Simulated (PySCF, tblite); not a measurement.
# C₄H₇GePS: a rotation path, then NMR shifts on frames

How do NMR shifts of C₄H₇GePS (`[PH2][GeH2][c]1cccs1`) change as the atoms move?

The runs use tblite 0.8.0 and PySCF 2.14.0, with density-fitted response routines of our own; the level of theory stands in each step. All values are computed, except where a source is named. Atoms are numbered from 0 throughout.

### 1 The molecule as given

14 atoms, charge 0, multiplicity 1; geometry from: GFN2-xTB.

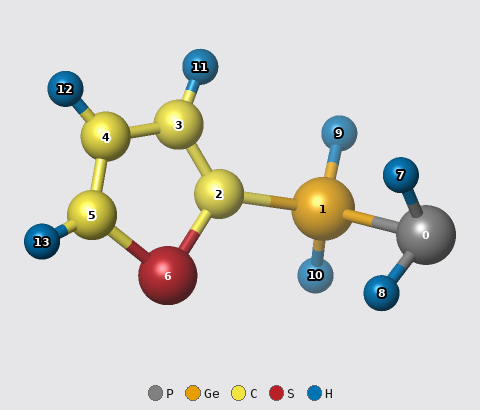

As it starts; phosphorus grey, germanium amber, carbon yellow, sulfur red, hydrogen blue, atoms numbered.

### 2 The rotation path with GFN2-xTB

Job settings and geometry (Å):

```
{"job": {"kind": "neb", "xc": "GFN2-xTB", "basis": "xTB", "atoms": [6, 2, 1, 0], "turn": 120}, "charge": 0, "multiplicity": 1}
P     -3.258826     0.404131     0.476091
Ge    -1.660383    -0.613943    -0.828458
C      0.167337    -0.133169    -0.371616
C      1.094296    -0.847282     0.325769
C      2.307002    -0.152112     0.521335
C      2.284081     1.090873    -0.021987
S      0.783313     1.429567    -0.783154
H     -2.547727     0.150463     1.643330
H     -2.668721     1.652973     0.322802
H     -1.743944    -2.115397    -0.715727
H     -1.878240    -0.291569    -2.284572
H      0.909825    -1.847823     0.679735
H      3.154603    -0.561052     1.042261
H      3.056707     1.833867    -0.027976
```

With the program's defaults for keys left out, this is: GFN2-xTB climbing-image nudged elastic band, gas phase.

On the command line:

```bash
$ OMP_NUM_THREADS=1 python probes_run.py task.json out
```

One launch serves the whole session: the jobs run in the order shown.

Output:

```text
image   E - E0 / eV
  0      -0.0000
  1       0.0067
  2       0.0184
  3       0.0317
  4       0.0384
  5       0.0342
  6       0.0217
  7       0.0089
  8      -0.0002
```

The final band, with the dihedral S6–C2–Ge1–P0:

```csv
image,dihedral (°),energy (eV),energy (kcal/mol)
0,-74,0.000,0.0
1,-55,0.007,0.2
2,-37,0.018,0.4
3,-20,0.032,0.7
4,-1,0.038,0.9
5,17,0.034,0.8
6,35,0.022,0.5
7,53,0.009,0.2
8,71,0.000,0.0
```

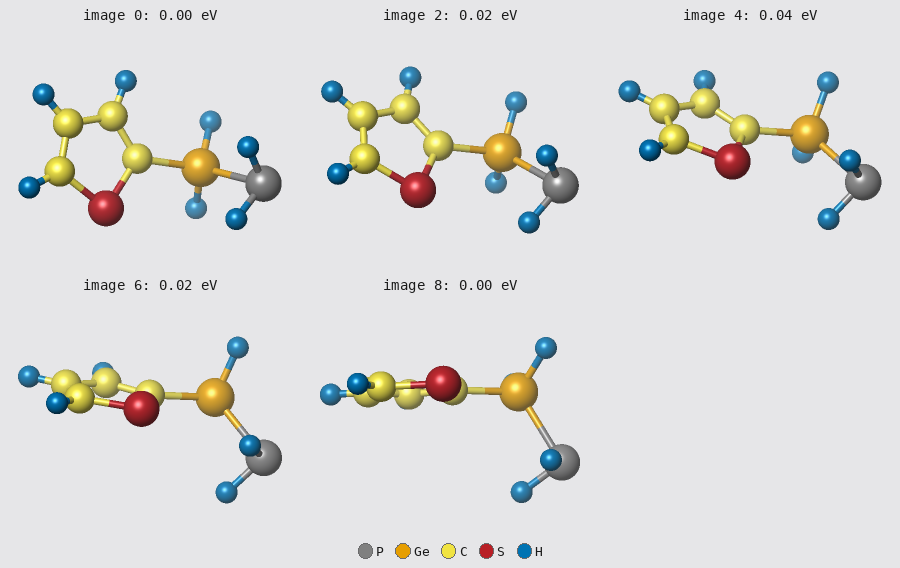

Images along the band.

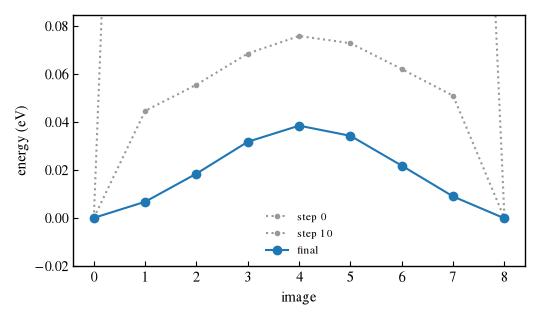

Energy along the band, early and final.

### 3 NMR shieldings: image 0, PBE0/pcSseg-1

Job settings and geometry (Å):

```
{"job": {"kind": "nmr", "xc": "PBE0", "basis": "pcSseg-1", "pop": false}, "charge": 0, "multiplicity": 1}
P     -3.258800     0.404100     0.476100
Ge    -1.660400    -0.613900    -0.828500
C      0.167300    -0.133200    -0.371600
C      1.094300    -0.847300     0.325800
C      2.307000    -0.152100     0.521300
C      2.284100     1.090900    -0.022000
S      0.783300     1.429600    -0.783200
H     -2.547700     0.150500     1.643300
H     -2.668700     1.653000     0.322800
H     -1.743900    -2.115400    -0.715700
H     -1.878200    -0.291600    -2.284600
H      0.909800    -1.847800     0.679700
H      3.154600    -0.561100     1.042300
H      3.056700     1.833900    -0.028000
```

With the program's defaults for keys left out, this is: GIAO PBE0/pcSseg-1 NMR shielding, non-relativistic, gas phase.

Output:

```text
coarse grid: 58168 points
cycle   1  E = -2972.1177022221  dE =  3.896e-01  |g| = 8.953e-01  |ddm| = 3.857e+00
cycle   2  E = -2972.0710766723  dE =  4.663e-02  |g| = 9.553e-01  |ddm| = 1.107e+00
cycle   3  E = -2972.1772184202  dE = -1.061e-01  |g| = 1.601e-01  |ddm| = 8.218e-01
cycle   4  E = -2972.1830445189  dE = -5.826e-03  |g| = 7.651e-02  |ddm| = 2.727e-01
cycle   5  E = -2972.1844813623  dE = -1.437e-03  |g| = 9.599e-03  |ddm| = 8.381e-02
cycle   6  E = -2972.1845028210  dE = -2.146e-05  |g| = 3.797e-03  |ddm| = 1.361e-02
cycle   7  E = -2972.1845060430  dE = -3.222e-06  |g| = 9.721e-04  |ddm| = 4.048e-03
final grid: 119152 points
cycle   8  E = -2972.1845105949  dE =  2.505e-07  |g| = 1.452e-03  |ddm| = 3.651e-03
cycle   9  E = -2972.1845095505  dE =  1.044e-06  |g| = 2.500e-03  |ddm| = 4.278e-03
cycle  10  E = -2972.1845111300  dE = -1.580e-06  |g| = 3.004e-04  |ddm| = 2.647e-03
cycle  11  E = -2972.1845111537  dE = -2.369e-08  |g| = 4.465e-05  |ddm| = 2.983e-04
cycle  12  E = -2972.1845111542  dE = -5.275e-10  |g| = 8.865e-06  |ddm| = 6.446e-05
converged SCF energy = -2972.1845111542

GIAO shielding tensors (ppm)
atom      isotropic    diamagn.    paramagn.     s11        s22        s33       span
  0 P      594.231     965.985    -371.754    562.406    595.024    625.263     62.857
  1 Ge    1500.358    2755.189   -1254.831   1390.325   1514.110   1596.638    206.313
  2 C       40.551     266.285    -225.733    -33.381      9.240    145.794    179.175
  3 C       48.347     251.305    -202.957    -38.036     41.518    141.559    179.595
  4 C       55.683     253.912    -198.229    -26.024     41.789    151.283    177.307
  5 C       45.848     262.696    -216.848    -45.119     39.640    143.025    188.143
  6 S      251.056    1058.364    -807.309     87.367    275.278    390.522    303.155
  7 H       30.382      30.054       0.328     24.915     28.669     37.561     12.646
  8 H       30.247      29.981       0.267     24.175     28.986     37.581     13.406
  9 H       27.001      29.131      -2.130     19.614     22.653     38.737     19.123
 10 H       26.928      28.640      -1.712     19.744     22.599     38.441     18.697
 11 H       24.309      32.699      -8.390     20.285     23.552     29.090      8.806
 12 H       24.455      30.568      -6.113     21.169     24.863     27.332      6.164
 13 H       24.185      31.109      -6.924     21.281     23.641     27.634      6.354
```

It took 74 s on 1 thread of Intel Xeon at 2.50GHz, shared host; peak memory 0.83 GiB.

Shifts follow as δ = σ(reference) − σ, with reference shieldings (ppm) from runs at the same level and on the same kind of geometry: ¹H TMS 31.72, ¹³C TMS 186.9, ³¹P H3PO4 318.4, ³³S CS2 504, ⁷³Ge GeMe4 1331. The references are single molecules in the gas phase, so shifts against H2O, NH3, PH3, H3PO4 or CFCl3 are not on the usual liquid scales and can be off by tens of ppm. Each atom is listed at this fixed geometry, with no averaging over motion; a spectrum would average atoms that exchange fast.

```csv
atoms,environment,σ (ppm),δ (ppm)
C2,substituted aromatic carbon next to the ring sulfur,40.6,146.4
C5,aromatic CH next to the ring sulfur,45.8,141.1
C3,aromatic CH,48.3,138.6
C4,aromatic CH,55.7,131.2
H13,hydrogen on an aromatic CH next to the ring sulfur,24.19,7.53
H11,hydrogen on an aromatic CH,24.31,7.41
H12,hydrogen on an aromatic CH,24.45,7.26
H10,"hydrogen on a germanium bonded to C, P",26.93,4.79
H9,"hydrogen on a germanium bonded to C, P",27.00,4.72
H8,hydrogen on a phosphorus bonded to Ge,30.25,1.47
H7,hydrogen on a phosphorus bonded to Ge,30.38,1.34
P0,"phosphorus bonded to Ge, 2 H",594.2,-275.9
Ge1,"germanium bonded to C, P, 2 H",1500,-169
S6,aromatic ring sulfur,251,253
```

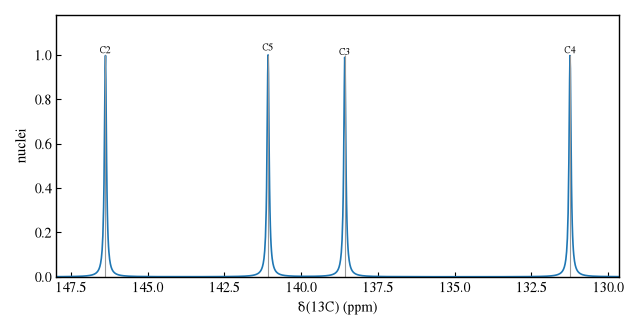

¹³C lines at the computed shifts, without couplings. Lines are broadened to a width of 0.08 ppm (Lorentzian).

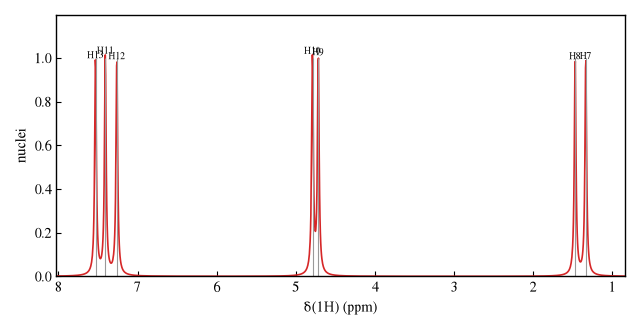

¹H lines at the computed shifts, without couplings. Lines are broadened to a width of 0.02 ppm (Lorentzian).

Ring of atoms C2, C3, C4, C5, S6: NICS(0) -12.5, NICS(1) -11.7, NICS(1)zz -27.7 ppm (means of both faces).

### 4 Shielding tensors: image 2, PBE0/pcSseg-1

Job settings and geometry (Å):

```
{"job": {"kind": "nmr", "xc": "PBE0", "basis": "pcSseg-1", "pop": false}, "charge": 0, "multiplicity": 1}
P     -3.278100     0.635300     0.289300
Ge    -1.686900    -0.719200    -0.663800
C      0.137700    -0.182400    -0.232600
C      1.226200    -0.951100     0.048300
C      2.387900    -0.199800     0.332700
C      2.167500     1.137800     0.274400
S      0.540500     1.499700    -0.127700
H     -2.630700     0.635200     1.520300
H     -2.610100     1.784000    -0.118500
H     -1.824500    -2.156200    -0.227000
H     -1.831200    -0.762500    -2.166400
H      1.192000    -2.027400     0.041400
H      3.344900    -0.629500     0.569800
H      2.864300     1.935700     0.437700
```

Method: GIAO PBE0/pcSseg-1 NMR shielding, non-relativistic, gas phase.

Output:

```text
coarse grid: 58168 points
cycle   1  E = -2972.1164948957  dE =  3.891e-01  |g| = 8.959e-01  |ddm| = 3.851e+00
cycle   2  E = -2972.0687282924  dE =  4.777e-02  |g| = 9.580e-01  |ddm| = 1.112e+00
cycle   3  E = -2972.1761326413  dE = -1.074e-01  |g| = 1.612e-01  |ddm| = 8.315e-01
cycle   4  E = -2972.1820567644  dE = -5.924e-03  |g| = 7.662e-02  |ddm| = 2.742e-01
cycle   5  E = -2972.1834872601  dE = -1.430e-03  |g| = 9.669e-03  |ddm| = 8.366e-02
cycle   6  E = -2972.1835087880  dE = -2.153e-05  |g| = 3.878e-03  |ddm| = 1.355e-02
cycle   7  E = -2972.1835120834  dE = -3.295e-06  |g| = 1.054e-03  |ddm| = 4.225e-03
final grid: 119152 points
cycle   8  E = -2972.1835584153  dE =  4.822e-07  |g| = 1.750e-03  |ddm| = 3.854e-03
cycle   9  E = -2972.1835563187  dE =  2.097e-06  |g| = 3.313e-03  |ddm| = 5.549e-03
cycle  10  E = -2972.1835592313  dE = -2.913e-06  |g| = 3.146e-04  |ddm| = 3.495e-03
cycle  11  E = -2972.1835592569  dE = -2.561e-08  |g| = 4.237e-05  |ddm| = 3.205e-04
cycle  12  E = -2972.1835592573  dE = -4.493e-10  |g| = 7.759e-06  |ddm| = 6.033e-05
converged SCF energy = -2972.1835592573

GIAO shielding tensors (ppm)
atom      isotropic    diamagn.    paramagn.     s11        s22        s33       span
  0 P      607.749     965.956    -358.207    576.722    599.837    646.688     69.965
  1 Ge    1502.456    2755.096   -1252.640   1379.917   1516.114   1611.338    231.421
  2 C       40.706     266.810    -226.104    -33.592     15.412    140.299    173.891
  3 C       48.822     251.175    -202.354    -37.609     41.266    142.807    180.416
  4 C       55.313     254.059    -198.746    -27.133     43.461    149.611    176.744
  5 C       46.510     262.712    -216.202    -45.608     39.978    145.159    190.767
  6 S      249.640    1058.697    -809.057     84.285    271.784    392.851    308.566
  7 H       30.300      29.862       0.438     25.166     28.174     37.560     12.394
  8 H       30.008      30.013      -0.004     23.736     28.725     37.564     13.828
  9 H       27.001      29.209      -2.208     19.389     22.737     38.875     19.486
 10 H       26.865      28.644      -1.780     20.213     21.792     38.589     18.376
 11 H       24.344      32.459      -8.115     20.234     23.702     29.097      8.864
 12 H       24.440      30.481      -6.041     21.109     24.743     27.468      6.359
 13 H       24.192      31.254      -7.062     21.254     23.625     27.696      6.443
```

Wall time 71 s (1 thread of Intel Xeon at 2.50GHz, shared host); peak memory 0.94 GiB.

Key values: δ C2 146.2, C5 140.4, C3 138.1, C4 131.6, H13 7.53, H11 7.37 ppm.

(Part 1 of 2 ends here.)
